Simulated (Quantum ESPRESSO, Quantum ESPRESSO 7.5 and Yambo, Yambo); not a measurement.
**BaBrF (1T monolayer (Janus)): G0W0 on several meshes in Yambo**

Wanted: mesh dependence of G0W0 for BaBrF (1T monolayer (Janus)).

Method: PBE and many-body steps on it, plane waves, in Quantum ESPRESSO 7.5 and Yambo 5.3.0.

### Step 1. Starting point

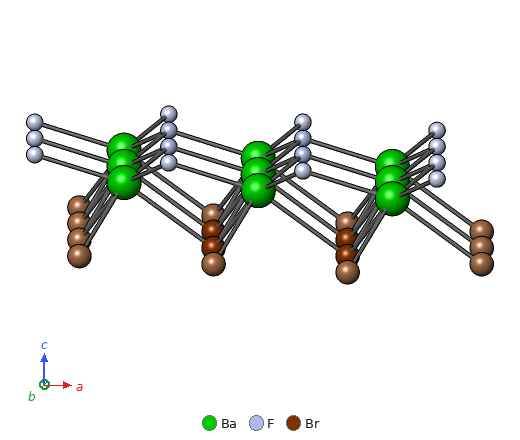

Start, viewed nearly edge on; barium green, fluorine light blue, bromine brown. 2×2×1 cells are drawn. Some periodic images of atoms are drawn too.

The cell holds 3 atoms: 1 Ba, 1 F and 1 Br. Its edges and angles: a = 4.446 Å, b = 4.446 Å, c = 16.000 Å, α = 90.0°, β = 90.0°, γ = 120.0°. Vacuum lies along c.

The structure was relaxed with PBE. The runs that relaxed it are not among those shown. Spin-orbit coupling is left out unless a step names it.

### Step 2. Empty states on the mesh, 6×6×1 mesh, 381 bands

This step: Quantum ESPRESSO 7.5; DFT, PBE, plane waves, norm-conserving pseudopotentials.

The sums over transitions need many empty states on a uniform mesh; this step solves for them.

Input file pw.in:

```
&control
  calculation = 'nscf'
  prefix = 'x'
  outdir = 'o'
  pseudo_dir = 'pseudo'
/
&system
  ibrav = 0
  nat = 3
  ntyp = 3
  ecutwfc = 76.0
  nbnd = 381
  force_symmorphic = .true.
/
&electrons
  conv_thr = 1e-9
  electron_maxstep = 80
  diago_full_acc = .true.
  diago_thr_init = 5e-6
/
ATOMIC_SPECIES
  Ba 137.33 Ba.upf
  F 18.998 F.upf
  Br 79.904 Br.upf
CELL_PARAMETERS angstrom
  4.4459468596 0.0000000001 0.0000000000
  -2.2229734299 3.8503029243 0.0000000000
  0.0000000000 0.0000000000 16.0000000000
ATOMIC_POSITIONS crystal
  Ba 0.0000000000 0.0000000000 0.5225558664
  F 0.3333333333 0.6666666667 0.5728697011
  Br 0.6666666667 0.3333333333 0.4045744325
K_POINTS automatic
  6 6 1 0 0 0
```

Started as:

```
OMP_NUM_THREADS=1 mpirun -n 4 pw.x -nk 4 -in pw.in > pw.out
```

What it wrote:

```text
Program PWSCF v.7.5 starts

     This program is part of the open-source Quantum ESPRESSO suite
     for quantum simulation of materials; please cite
         "P. Giannozzi et al., J. Phys.:Condens. Matter 21 395502 (2009);
         "P. Giannozzi et al., J. Phys.:Condens. Matter 29 465901 (2017);
         "P. Giannozzi et al., J. Chem. Phys. 152 154105 (2020);
     in publications or presentations arising from this work. More details at

     Atomic positions and unit cell read from directory:
     o/x.save/

     Message from routine setup:
[...]
20.1107  20.1512  20.2594  20.7922  21.0374  21.3845  21.5072  21.5573
     [... 36 further rows ...]
    67.8051  67.8656  67.9696  68.0924  68.2560  68.4302  68.4334  68.6979
    68.8217  68.9476  69.0753  69.1335  69.3540

          k = 0.0000-0.5774 0.0000 ( 20680 PWs)   bands (ev):

     [... further k-points ...]

     highest occupied, lowest unoccupied level (ev):    -3.0340    1.2539

     XML data file, pseudopotentials, collected wavefunctions

=------------------------------------------------------------------------------=
   JOB DONE.
=------------------------------------------------------------------------------=
```

Elapsed: 4.2 min, on 4 MPI ranks of Arm Neoverse V1, shared host; peak memory 2.9 GiB; 17 min of CPU time.

Numbers from this step:

```
gap                                                           : 4.288 eV
k of the valence top                                          : 0, 0, 0
k of the conduction bottom                                    : 0, 0, 0
least direct gap                                              : 4.288 eV
k points computed                                             : 7
lowest point of the top converged band, above the valence top : 71.9131 eV
```

On this mesh the gap is 4.288 eV.

The density comes from a self-consistent run that is not shown.

### Step 3. Conversion and set-up

This step: Yambo 5.3.0; conversion and set-up on PBE, plane waves, norm-conserving pseudopotentials.

The states are converted to the many-body program's format and the q mesh is built.

Started as:

```
(cd o/x.save; p2y > p2y.log; mv SAVE ../..); yambo > setup.log
```

What it wrote:

```text
 Yambo, version 5.3.0

 [02] CORE Variables Setup
 =========================

  [02.01] Unit cells
  ==================

  Cell kind             :  HCP
  Atoms in the cell     :  Ba  F  Br
  number of Ba atoms    :  1
  number of F  atoms    :  1
  number of Br atoms    :  1

  List of atomic masses
  Mass of Ba    :  137.3300
  Mass of F     :  18.99800
  Mass of Br    :  79.90400

  List of atomic coordinates    : [cc]
  Ba1       :   0.00000   0.00000  15.79980  order 1
  F1       : -0.54606E-09   4.8507       17.321      order 2
[...]
BZ  Q-points                                      :   36

 K/Q-points units:
 rlu = crystal or reduced units; cc = cartesian coordinates; iku = interal k-units

 Q [1]          [rlu]:  0.000000  0.000000  0.000000
 Q [2]          [rlu]: -0.96719E-18  0.16667       0.0000
 Q [3]          [rlu]: -0.19344E-17  0.33333       0.0000
 Q [4]          [rlu]:  0.29016E-17 -0.50000       0.0000
 Q [5]          [rlu]:  0.166667  0.166667  0.000000
 Q [6]          [rlu]:  0.166667  0.333333  0.000000
 Q [7]          [rlu]:  0.333333  0.333333  0.000000

  [03.01] X indexes
  =================

   [03.01.01] Sigma indexes
   ========================

 [06] Game Over & Game summary
```

### Step 4. 6×6×1

Now the one-shot GW correction: screening in the RPA, then the self-energy of the levels asked for.

This step: G0W0 on PBE, plane waves, norm-conserving pseudopotentials.

Input file gw2.in:

```
HF_and_locXC
gw0
dyson
ppa
em1d
rim_cut
rim_w
RandQpts= 3000000
RandGvec= 100 RL
CUTGeo= "slab z"
RandGvecW= 9 RL
EXXRLvcs= 76 Ry
VXCRLvcs= 304 Ry
Chimod= "HARTREE"
% BndsRnXp
 1 | 186 |
%
NGsBlkXp= 8 Ry
% LongDrXp
 1 | 1 | 0 |
%
% GbndRnge
 1 | 186 |
%
DysSolver= "n"
ExtendOut
PPAPntXp= 27.21138 eV
% QPkrange
 1 | 1 | 16 | 19 |
%
```

Started as:

```
OMP_NUM_THREADS=1 mpirun -n 4 yambo -F gw2.in -J gw2 -C gw2 > gw2.log
```

What it wrote:

```text
 Yambo, version 5.3.0

 [02] CORE Variables Setup
 =========================

  [... cell, symmetries and grids as in the set-up ...]

  [02.05] Energies & Occupations
  ==============================

  [X] === General ===
  [X] Electronic Temperature                        :  0.000000  0.000000 [eV K]
  [X] Bosonic    Temperature                        :  0.000000  0.000000 [eV K]
  [X] Finite Temperature mode                       : no
  [X] El. density                                   :  0.12414E+24 [cm-3]
  [X] Fermi Level                                   : -3.033962 [eV]

  [X] === Gaps and Widths ===
  [X] Conduction Band Min                           :  4.287880 [eV]
  [X] Valence Band Max                              :  0.000000 [eV]
  [X] Filled Bands                                  :  17
  [X] Empty Bands                                   :    18   381
  [X] Direct Gap                                    :  4.287880 [eV]
  [X] Direct Gap localized at k                     :  1
  [X] Indirect Gap                                  :  4.287880 [eV]
  [X] Indirect Gap between kpts                     :  1  1
  [X] Last valence band width                       :  0.327376 [eV]
  [X] 1st conduction band width                     :  0.952795 [eV]

 [03] Transferred momenta grid and indexing
 ==========================================

 IBZ Q-points                                      :   7
 BZ  Q-points                                      :   36

 K/Q-points units:
 rlu = crystal or reduced units; cc = cartesian coordinates; iku = interal k-units

 Q [1]          [rlu]:  0.000000  0.000000  0.000000
 Q [2]          [rlu]: -0.96719E-18  0.16667       0.0000
 Q [3]          [rlu]: -0.19344E-17  0.33333       0.0000
 Q [4]          [rlu]:  0.29016E-17 -0.50000       0.0000
 Q [5]          [rlu]:  0.166667  0.166667  0.000000
 Q [6]          [rlu]:  0.166667  0.333333  0.000000
 Q [7]          [rlu]:  0.333333  0.333333  0.000000

 [04] Coloumb potential Random Integration (RIM)
 ===============================================

 Performing RIM of v_slab

  [04.01] RIM initialization
  ==========================

  * Diagonal components only detected *

  8 x (sBL volume)        :  0.029823 [a.u.]
  sBZ random points       :  3000000
  Points outside the sBZ  :  24001124
  RL volume               :  0.134204 [a.u.]
  Integrated volume       :  0.134197 [a.u.]

  [04.02] RIM integrals
  =====================

  Gamma point sphere radius             :  0.033794 [a.u.]
  Points outside the sphere             :  2398760
  [Int_sBZ(q=0) 1/q^2]*(Vol_sBZ)^(-1/3) =:  7.434101
                                 should be <:  7.795600

  Summary of Coulomb integrals for non-metallic bands |Q|[au] RIM/Bare

  Q [1] 0.100000E-4 0.953628 * Q [2] 0.143925 0.973537
  Q [5] 0.249285 1.016814 * Q [3] 0.287849 1.018724
  Q [6] 0.380789 1.016049 * Q [4] 0.431774 1.013908
  Q [7] 0.498569 1.010881
  Non-periodic chartesian directions : none
  Optical renormalization            :  30.23562 [au]
  Polarizability dimension           : length

 [05] Coloumb potential CutOffslab
 =================================

 Cut directionsZ
 Slab Cutoff:Z
 Symmetry test passed : yes

 [WARNING] [Xp] User bands 1-186 break level degeneracy

 [06] Dipoles
 ============

  [06.01] Setup: observables and procedures
  =========================================

 [07] Dynamic Dielectric Matrix (PPA)
 ====================================

 [WR./gw2//ndb.pp]---------------------------------------------------------------
  Brillouin Zone Q/K grids (IBZ/BZ)                :    7   36    7   36
  RL vectors                                       :  24341 [WF]
  Coulomb cutoff potential                         : slab z
  Electronic Temperature                           :  0.000000 [K]
  Bosonic    Temperature                           :  0.000000 [K]
  PPA    diel. fun.  energies                      : Perdew, Burke & Ernzerhof(X)+Perdew, Burke & Ernzerhof(C)
  wavefunctions                                    : Perdew, Burke & Ernzerhof(X)+Perdew, Burke & Ernzerhof(C)
  Global Gauge                                     : length
  X matrix size                                    :   723
  X band range                                     :    1  186
  X e/h energy range                               : -1.000000 -1.000000 [eV]
  X Time ordering                                  : R
  X Hxc Kernel                                     : HARTREE
  X Drude frequency                                :  0.000000  0.000000
  X poles                                          :  100.0000 [o/o]
  RL vectors in the sum                            :  24341
  [r,Vnl] included                                 : yes
  Field direction                                  :  0.707107E-5  0.707107E-5   0.00000
  BZ energy Double Grid                            : no
  BZ energy DbGd points                            : 0
  BZ Q point size factor                           : -1.000000
  X Optical Averaged directions                    : none

 [08] Local Exchange-Correlation + Non-Local Fock
 ================================================

 [VXC] Plane waves :  165425
 [EXS] Plane waves :  20681

 QP @ state[ 1 ] K range:  1  1
 QP @ state[ 1 ] b range:  16  19

 [xc] Functional : Perdew, Burke & Ernzerhof(X)+Perdew, Burke & Ernzerhof(C)
 [xc] LIBXC used to calculate xc functional
  PP Number of Atomic Species                      :  3
  NLCC RL compoments                               :  165425
  PP Number of Atomic Species                      :  3
  NLCC RL compoments                               :  165425

 [xc] E_xc :  -20.90908 [Ha]
      E_xc :  -41.81817 [Ry]

  Local XC kind (lXC) : Perdew, Burke & Ernzerhof(X)+Perdew, Burke & Ernzerhof(C)
  Non-Local XC kind (nlXC) : Hartree-Fock

  Corrections @ K [1] :  [eV]
 <16|nlXC|16> = -19.76104  0.67632E-17 <16|lXC|16> = -14.56755 -0.17768E-31
 <17|nlXC|17> = -19.76104 -0.63867E-17 <17|lXC|17> = -14.56755  0.18882E-15
 <18|nlXC|18> = -2.105587 -0.26950E-19 <18|lXC|18> = -4.732753  0.21180E-24
 <19|nlXC|19> = -4.922280 -0.71681E-18 <19|lXC|19> = -8.909653 -0.30294E-25

 [09] Dyson equation: Newton solver
 ==================================

  [09.01] RIM-W interpolation
  ===========================

  [WARNING] RIM-W works only for 2D semiconductors with slab cutoff
  Found compatible q grid: 2D
  q_min[ 1 ]:  0.16667      0.16253E-11   0.0000     [rlu]
   0.166667  0.083333  0.000000 [iku]
  q_min[ 2 ]:  0.96719E-18  0.16667       0.0000     [rlu]
  -0.43287E-11  0.16667       0.0000     [iku]
  G-vectors :   9
  G-vectors loaded:   61
  Number of interpolated frequencies:  2

  Evaluating coefficients q = 0
  Evaluating coefficients q = 0

  [09.02] RIM-W integrals
  =======================

  8 x (sBL volume)        :  0.029823 [a.u.]
  sBZ random points       :  3000000
  Points outside the sBZ  :  24001124
  RL volume               :  0.134204 [a.u.]
  Integrated volume       :  0.134197 [a.u.]

  [09.03] RIM integrals
  =====================

  Comparison between head Wc = W - v averages: < Wc > [au] RIM-W/RIM

   < -Wc [Q = 1] > 0.907278E-2 0.501972E-5 * < -Wc [Q = 2] > 0.002502 0.002423
   < -Wc [Q = 3] > 0.553279E-3 0.545893E-3 * < -Wc [Q = 4] > 0.203564E-3 0.201900E-3
   < -Wc [Q = 5] > 0.775143E-3 0.763593E-3 * < -Wc [Q = 6] > 0.280062E-3 0.277684E-3
   < -Wc [Q = 7] > 0.140485E-3 0.139774E-3

  Comparison between head Wc = W - v averages: < Wc > [au] RIM-W/RIM

   < -Wc [G = 1,G`=0] > 0.907278E-2 0.501972E-5 * < -Wc [G = 2,G`=0] >-0.884610E-3  0.00000
   < -Wc [G = 3,G`=0] >-0.884698E-3  0.00000 * < -Wc [G = 4,G`=0] > 0.304060E-4  0.00000
   < -Wc [G = 5,G`=0] > 0.304171E-4  0.00000 * < -Wc [G = 6,G`=0] > 0.250662E-4  0.00000
   < -Wc [G = 7,G`=0] > 0.250500E-4  0.00000 * < -Wc [G = 8,G`=0] >-0.909162E-5  0.00000
   < -Wc [G = 9,G`=0] >-0.908983E-5  0.00000

 [10] G0W0 (W PPA)
 =================

 [  GW  ] Bands range     :    1  186
 [GW/PPA] G damping       :  0.100000 [eV]

 QP @ state[ 1 ] K range:  1  1
 QP @ state[ 1 ] b range:  16  19

  Sc/G bands                                       :    1  186
  Sc/G damping                                     :  0.100000 ev
  Sc bands terminator                              : no
  Sx RL components                                 :  20681

  QP @ state[ 1 ] K range                          :  1  1
  QP @ state[ 1 ] b range                          :  16  19
  GF energies kind                                 : Perdew, Burke & Ernzerhof(X)+Perdew, Burke & Ernzerhof(C)
  GF WF`s kind                                     : Perdew, Burke & Ernzerhof(X)+Perdew, Burke & Ernzerhof(C)
  Xs energies kind                                 : Perdew, Burke & Ernzerhof(X)+Perdew, Burke & Ernzerhof(C)
  Xs WF`s kind                                     : Perdew, Burke & Ernzerhof(X)+Perdew, Burke & Ernzerhof(C)

 [14] Game Over & Game summary
```

This step gave:

```
G0W0 gap on the points computed              : 8.033 eV
starting gap on the mesh                     : 4.288 eV
k of the valence top                         : 0, 0, 0
k of the conduction bottom                   : 0, 0, 0
least direct G0W0 gap on the computed points : 8.033 eV
Z at the valence top                         : 0.8388
Z at the conduction bottom                   : 0.9155
```

The gap on the mesh goes from 4.29 eV to 8.03 eV, a correction of +3.74 eV.

### Step 5. Empty states on the mesh, 3×3×1 mesh, 186 bands

This step: Quantum ESPRESSO 7.5; DFT, PBE, plane waves, norm-conserving pseudopotentials.

pw.in, as its differences from that of step 2:

```diff
@@ -11,3 +11,3 @@
   ecutwfc = 76.0
-  nbnd = 381
+  nbnd = 186
   force_symmorphic = .true.
@@ -33,2 +33,2 @@
 K_POINTS automatic
-  6 6 1 0 0 0
+  3 3 1 0 0 0
```

Started as:

```
OMP_NUM_THREADS=1 mpirun -n 4 pw.x -nk 4 -in pw.in > pw.out
```

What it wrote:

```text
[banner, memory and clock lines left out]
Program PWSCF v.7.5 starts

     Atomic positions and unit cell read from directory:
     o/x.save/

     Message from routine setup:
     using ibrav=0 with symmetry is DISCOURAGED, use correct ibrav instead

     Message from routine divide_et_impera:
     suboptimal parallelization: some nodes have no k-points

     G-vector sticks info

     bravais-lattice index     =            0
     lattice parameter (alat)  =       8.4016  a.u.
     unit-cell volume          =    1848.3140 (a.u.)^3
     number of atoms/cell      =            3
[...]
[... 12 further rows ...]
[...]
41.6489  41.6820

          k =-0.0000 0.3849 0.0000 ( 20672 PWs)   bands (ev):

[...]
[... 12 further rows ...]
[...]
41.2609  41.3968

          k = 0.3333 0.5774 0.0000 ( 20682 PWs)   bands (ev):

[...]
19.8534  20.4307  20.5858  21.2238  21.3262  21.7635  21.8298  22.4098
     [... 12 further rows ...]
    40.3540  40.4907  40.5631  41.1164  41.1184  41.2874  41.5490  41.8378
    42.3839  42.4693

     highest occupied, lowest unoccupied level (ev):    -3.0340    1.2539

     XML data file, pseudopotentials, collected wavefunctions
```

Elapsed: 49 s, on 4 MPI ranks; peak memory 1.4 GiB; 3.2 min of CPU time.

Numbers from this step:

```
gap                                                           : 4.288 eV
k of the valence top                                          : 0, 0, 0
k of the conduction bottom                                    : 0, 0, 0
least direct gap                                              : 4.288 eV
k points computed                                             : 3
lowest point of the top converged band, above the valence top : 44.43 eV
```

On this mesh the gap is 4.288 eV.

(Continued in part 2 of 2.)

[Paths, hosts, dates, memory and timing lines, banners, echoed tables and standing remarks are left out of the program output.]

[Logs are printed without paths, hosts, clocks, repeated set-up lines and the standing remarks that a program may print on its own settings, such as how far it seeks lower states.]

[Runs of the session that timed out or met a known fault of the program may be left out.]

[Hosts, paths, dates, database ids (printed as entryN), source tags and the programs' standing remarks are cut or masked in the printed files.]
